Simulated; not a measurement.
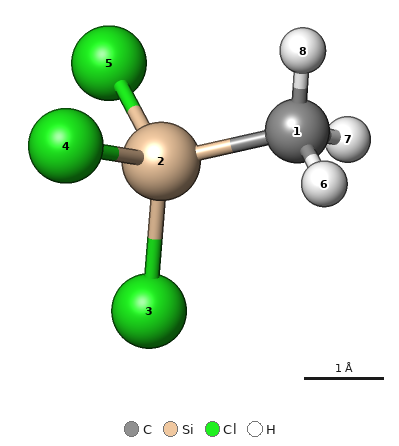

Figure 1. The starting structure (ball-and-stick view, seen at a tilt; atoms are numbered from 1 in the order of the input). Bond lengths as drawn: Cl–Si 2.04 Å, C–H 1.09 Å and C–Si 1.84 Å.

## CH₃Cl₃Si: geometry relaxation

System: CH₃Cl₃Si, SMILES C[Si](Cl)(Cl)Cl.
Method: HF/LANL2DZ, RHF, core potentials LANL2DZ.

The geometry comes from this level: PBE0-D4/def2-TZVP. Figures and captions count atoms from 1; the log counts them from 0 in places.

Input file:
```yaml
crystal:
  periodic: [false, false, false]
  atoms:
    - {symbol: C, position_ang: [-0.728900, -0.279600, 0.686100]}
    - {symbol: Si, position_ang: [0.568900, 0.197900, -0.528700]}
    - {symbol: Cl, position_ang: [2.360400, -0.640000, -0.033600]}
    - {symbol: Cl, position_ang: [0.065900, -0.429500, -2.402200]}
    - {symbol: Cl, position_ang: [0.801200, 2.223000, -0.573800]}
    - {symbol: H, position_ang: [-0.844500, -1.365200, 0.700800]}
    - {symbol: H, position_ang: [-0.448300, 0.061100, 1.684800]}
    - {symbol: H, position_ang: [-1.682600, 0.175200, 0.410800]}
basis:
  gaussian:
    orbitals: LANL2DZ.json
relax: {}
hamiltonian:
  xc: hf
```

Launch command:
```bash
dft run input.yaml --threads 1 --pin off --max-ram 2610MiB --events-out events.jsonl --progress --plain --runs-dir runs
```

The program's output:
```
The last accepted step is kept in runs//last_step.txt (removed where the run ends without a failure and the disk answers)
Functional definition: HF
  name "HF"
  exchange = exact_x
  correlation = 0
747 factors; integrals over basis functions are off by at most 3.1e-4 eV
mean field evaluation 1: about -2381.1066 eV, gradient 2.3e1 eV
mean field evaluation 2: about -2381.1099 eV, gradient 2.3e1 eV
mean field evaluation 4: about -2382.9820 eV, gradient 1.4e0 eV
mean field evaluation 8: about -2382.9910 eV, gradient 3.7e-5 eV
mean field -2382.99103960 eV, -87.5733054559 hartree, gradient 7.6e-5 eV, S^2 0.000000; 0 other end points of the search recorded, 0 dependent functions left out
the calculation of the forces begins
reference -2382.99103960 eV, -87.5733054559 hartree; 17, 17 occupied and 30, 30 virtual orbitals, 747 factors
relax step   1: F+E_penalty+E_count = -2382.99103960 eV  Δ(F+E_penalty+E_count) = +0.000e0 eV  max|allowed force component| = 2.115e0 eV/Å  Δτ_max = 0.0000 Å  (21 SCF iters, accepted)
these checks for a lower state are left out or cut short: starts, cluster_reference, orbital_swaps, neighbouring_geometries, increment
747 factors; integrals over basis functions are off by at most 3.1e-4 eV
mean field evaluation 16: about -2383.2669 eV, gradient 1.2e-5 eV
mean field -2383.26692528 eV, -87.5834440675 hartree, gradient 1.2e-5 eV, S^2 0.000000; 0 other end points of the search recorded, 0 dependent functions left out
the calculation of the forces begins
reference -2383.26692528 eV, -87.5834440675 hartree; 17, 17 occupied and 30, 30 virtual orbitals, 747 factors
relax step   2: F+E_penalty+E_count = -2383.26692528 eV  Δ(F+E_penalty+E_count) = -2.759e-1 eV  max|allowed force component| = 4.226e-1 eV/Å  Δτ_max = 0.1233 Å  (27 SCF iters, accepted)
these checks for a lower state are left out or cut short: starts, cluster_reference, orbital_swaps, neighbouring_geometries, increment
747 factors; integrals over basis functions are off by at most 3.2e-4 eV
mean field -2383.27983722 eV, -87.5839185728 hartree, gradient 1.6e-5 eV, S^2 0.000000; 0 other end points of the search recorded, 0 dependent functions left out
the calculation of the forces begins
reference -2383.27983722 eV, -87.5839185728 hartree; 17, 17 occupied and 30, 30 virtual orbitals, 747 factors
relax step   3: F+E_penalty+E_count = -2383.27983722 eV  Δ(F+E_penalty+E_count) = -1.291e-2 eV  max|allowed force component| = 4.422e-1 eV/Å  Δτ_max = 0.0518 Å  (22 SCF iters, accepted)
these checks for a lower state are left out or cut short: starts, cluster_reference, orbital_swaps, neighbouring_geometries, increment
747 factors; integrals over basis functions are off by at most 3.1e-4 eV
mean field -2383.28770093 eV, -87.5842075589 hartree, gradient 1.2e-5 eV, S^2 0.000000; 0 other end points of the search recorded, 0 dependent functions left out
the calculation of the forces begins
reference -2383.28770093 eV, -87.5842075589 hartree; 17, 17 occupied and 30, 30 virtual orbitals, 747 factors
relax step   4: F+E_penalty+E_count = -2383.28770093 eV  Δ(F+E_penalty+E_count) = -7.864e-3 eV  max|allowed force component| = 2.579e-2 eV/Å  Δτ_max = 0.0220 Å  (22 SCF iters, accepted)
these checks for a lower state are left out or cut short: starts, cluster_reference, orbital_swaps, neighbouring_geometries, increment
747 factors; integrals over basis functions are off by at most 3.1e-4 eV
mean field evaluation 32: about -2383.2841 eV, gradient 2.0e-1 eV
mean field -2383.28773422 eV, -87.5842087823 hartree, gradient 1.2e-5 eV, S^2 0.000000; 0 other end points of the search recorded, 0 dependent functions left out
the calculation of the forces begins
reference -2383.28773422 eV, -87.5842087823 hartree; 17, 17 occupied and 30, 30 virtual orbitals, 747 factors
relax step   5: F+E_penalty+E_count = -2383.28773422 eV  Δ(F+E_penalty+E_count) = -3.329e-5 eV  max|allowed force component| = 2.372e-2 eV/Å  Δτ_max = 0.0020 Å  (24 SCF iters, accepted)
these checks for a lower state are left out or cut short: starts, cluster_reference, orbital_swaps, neighbouring_geometries, increment
747 factors; integrals over basis functions are off by at most 3.1e-4 eV
mean field -2383.28775768 eV, -87.5842096443 hartree, gradient 6.0e-5 eV, S^2 0.000000; 0 other end points of the search recorded, 0 dependent functions left out
the calculation of the forces begins
reference -2383.28775768 eV, -87.5842096443 hartree; 17, 17 occupied and 30, 30 virtual orbitals, 747 factors
relax step   6: F+E_penalty+E_count = -2383.28775768 eV  Δ(F+E_penalty+E_count) = -2.346e-5 eV  max|allowed force component| = 1.590e-3 eV/Å  Δτ_max = 0.0009 Å  (15 SCF iters, accepted)
```

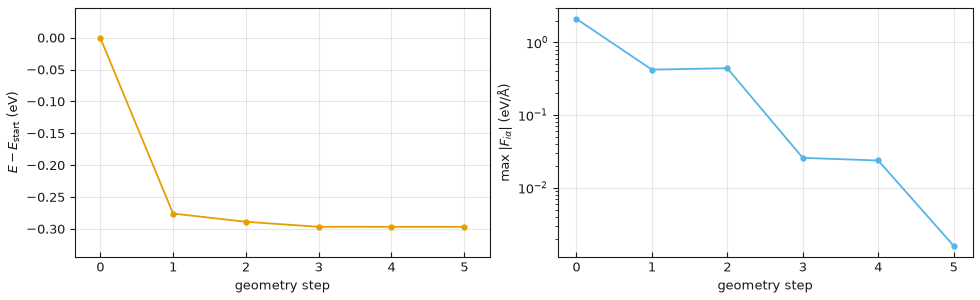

Figure 2. Progress of the relaxation, step by step (the first geometry is step 0 here and step 1 in the log).

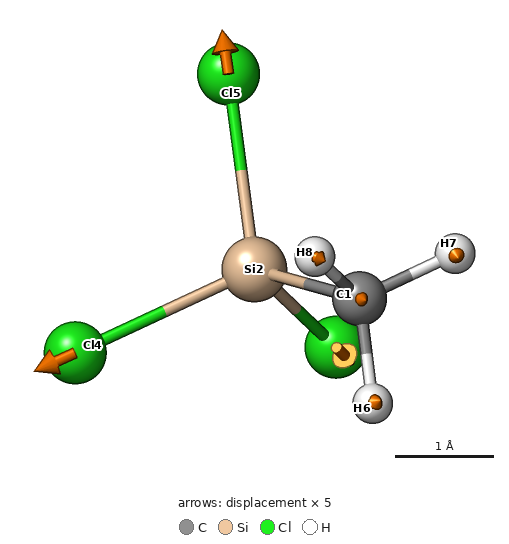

Figure 3. The starting structure with the displacements as orange arrows, magnified 5 times (ball-and-stick view, seen at a tilt). The two geometries are laid on each other by the best rigid fit. The largest moves after the best rigid fit, 0.095 Å, are those of Cl3, Cl4 and Cl5. By element the largest moves are Cl 0.095 Å, H 0.029 Å, C 0.023 Å, Si 0.005 Å. Distances before and after: Si2–Cl3 2.039 → 2.135 Å, C1–Si2 1.841 → 1.859 Å, C1–H6 1.092 → 1.082 Å. Over 5 geometry steps the energy falls by 0.297 eV. Largest force component: 2.1 eV/Å at the start, 0.0016 eV/Å at the end. (Atoms are counted from 1 in the order of the input.)

```
747 factors; integrals over basis functions are off by at most 3.1e-4 eV
mean field -2383.28775768 eV, -87.5842096443 hartree, gradient 6.0e-5 eV, S^2 0.000000; 1 other end points of the search recorded, 0 dependent functions left out
the calculation of the forces begins
reference -2383.28775768 eV, -87.5842096443 hartree; 17, 17 occupied and 30, 30 virtual orbitals, 747 factors
Total energy: -2383.28775768 eV, -87.5842096443 hartree
Atom 0 at    -0.744899    -0.285468     0.701032 Å, force     0.001590     0.000598    -0.001500 eV/Å
Atom 1 at     0.565500     0.196707    -0.525506 Å, force    -0.000874    -0.000323     0.000793 eV/Å
Atom 2 at     2.444383    -0.677992    -0.012556 Å, force    -0.000560     0.000461    -0.000452 eV/Å
Atom 3 at     0.044424    -0.457537    -2.489906 Å, force     0.000481     0.000382     0.000601 eV/Å
Atom 4 at     0.813785     2.316633    -0.577384 Å, force     0.000146    -0.000823    -0.000208 eV/Å
Atom 5 at    -0.864439    -1.360912     0.721034 Å, force    -0.000282     0.000091     0.000297 eV/Å
Atom 6 at    -0.473162     0.049626     1.693574 Å, force    -0.000369    -0.000169     0.000120 eV/Å
Atom 7 at    -1.693493     0.161842     0.433912 Å, force    -0.000131    -0.000218     0.000349 eV/Å
Dipole moment:    -0.548661    -0.201887     0.513557 e Å
```

Trajectory as extended XYZ (Å, eV, eV/Å), 6 frames, from step=1 to step=6:
```
8
Properties=species:S:1:pos:R:3:forces:R:3 step=1 energy=-2382.99104
C    -0.7289   -0.2796    0.6861   -0.3813  -0.1391   0.3567
Si    0.5689    0.1979   -0.5287   -1.1338  -0.4153   1.0621
Cl    2.3604   -0.6400   -0.0336    1.8494  -0.8944   0.5537
Cl    0.0659   -0.4295   -2.4022   -0.5645  -0.6730  -1.9380
Cl    0.8012    2.2230   -0.5738    0.2090   2.1153  -0.0144
H    -0.8445   -1.3652    0.7008   -0.0455   0.3552   0.0764
H    -0.4483    0.0611    1.6848   -0.1874  -0.1540  -0.2766
H    -1.6826    0.1752    0.4108    0.2540  -0.1946   0.1801
8
Properties=species:S:1:pos:R:3:forces:R:3 step=2 energy=-2383.26692
C    -0.7349   -0.2818    0.6916   -0.2127  -0.0779   0.1993
Si    0.5722    0.1992   -0.5317    0.1738   0.0632  -0.1631
Cl    2.4575   -0.6995    0.0136   -0.3257   0.2131  -0.1782
Cl    0.0170   -0.4755   -2.5056    0.1847   0.1663   0.3485
Cl    0.7993    2.3455   -0.5609    0.0212  -0.4226  -0.0581
H    -0.8607   -1.3586    0.7173    0.0456   0.0680  -0.0380
H    -0.4695    0.0506    1.6892    0.0259  -0.0022  -0.0865
H    -1.6889    0.1630    0.4307    0.0870  -0.0078  -0.0238
8
Properties=species:S:1:pos:R:3:forces:R:3 step=3 energy=-2383.27984
C    -0.7612   -0.2914    0.7163    0.4422   0.1624  -0.4151
Si    0.5580    0.1939   -0.5186    0.0144   0.0055  -0.0123
Cl    2.4507   -0.6692   -0.0278   -0.0473  -0.0229   0.0521
Cl    0.0607   -0.4497   -2.4950   -0.0558  -0.0221   0.0437
Cl    0.8268    2.3131   -0.5904   -0.0531  -0.0126   0.0501
H    -0.8682   -1.3636    0.7244   -0.0832  -0.1504   0.0673
H    -0.4764    0.0487    1.6983   -0.0374   0.0137   0.1803
H    -1.6983    0.1612    0.4370   -0.1799   0.0265   0.0340
8
Properties=species:S:1:pos:R:3:forces:R:3 step=4 energy=-2383.28770
C    -0.7457   -0.2857    0.7018    0.0258   0.0095  -0.0241
Si    0.5647    0.1964   -0.5247    0.0192   0.0070  -0.0179
Cl    2.4448   -0.6782   -0.0125   -0.0135   0.0053  -0.0021
Cl    0.0444   -0.4577   -2.4903    0.0021   0.0038   0.0140
Cl    0.8138    2.3171   -0.5774   -0.0028  -0.0143   0.0016
H    -0.8640   -1.3610    0.7206   -0.0096  -0.0080   0.0086
H    -0.4726    0.0499    1.6934   -0.0079  -0.0019   0.0127
H    -1.6933    0.1622    0.4334   -0.0132  -0.0014   0.0074
8
Properties=species:S:1:pos:R:3:forces:R:3 step=5 energy=-2383.28773
C    -0.7451   -0.2855    0.7012    0.0219   0.0080  -0.0205
Si    0.5661    0.1969   -0.5261   -0.0237  -0.0087   0.0223
Cl    2.4443   -0.6783   -0.0121    0.0025   0.0010  -0.0025
Cl    0.0439   -0.4578   -2.4899    0.0026   0.0010  -0.0024
Cl    0.8134    2.3168   -0.5770    0.0026   0.0009  -0.0024
H    -0.8643   -1.3609    0.7209   -0.0016  -0.0030   0.0013
H    -0.4730    0.0497    1.6935   -0.0007   0.0003   0.0035
H    -1.6934    0.1619    0.4338   -0.0036   0.0005   0.0006
8
Properties=species:S:1:pos:R:3:forces:R:3 step=6 energy=-2383.28776
C    -0.7449   -0.2855    0.7010    0.0016   0.0006  -0.0015
Si    0.5655    0.1967   -0.5255   -0.0009  -0.0003   0.0008
Cl    2.4444   -0.6780   -0.0126   -0.0006   0.0005  -0.0005
Cl    0.0444   -0.4575   -2.4899    0.0005   0.0004   0.0006
Cl    0.8138    2.3166   -0.5774    0.0001  -0.0008  -0.0002
H    -0.8644   -1.3609    0.7210   -0.0003   0.0001   0.0003
H    -0.4732    0.0496    1.6936   -0.0004  -0.0002   0.0001
H    -1.6935    0.1618    0.4339   -0.0001  -0.0002   0.0003
```

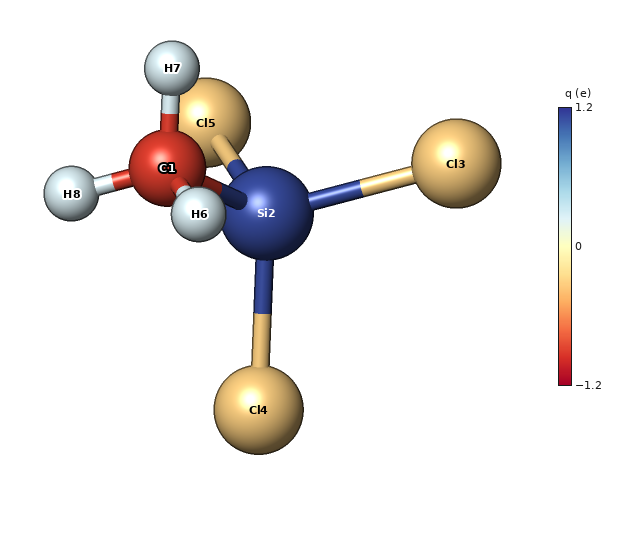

Figure 4. Mulliken charges, as the colour of each atom (ball-and-stick view, seen at a tilt; atoms are numbered from 1 in the order of the input). By element: C −0.91, Si +1.11, Cl −0.32 and H +0.25 e.

Summary:

```tsv
quantity	value
outcome	converged
total energy	−87.584210 hartree
basis functions	47
largest force	0.002 eV/Å
SCF solution under orbital rotations	stable
dipole moment	3.74 D
hardware	1 thread of Arm Neoverse V2, 24 GiB of memory available, shared host
wall time	5.1 s
peak memory	0.11 GiB
```
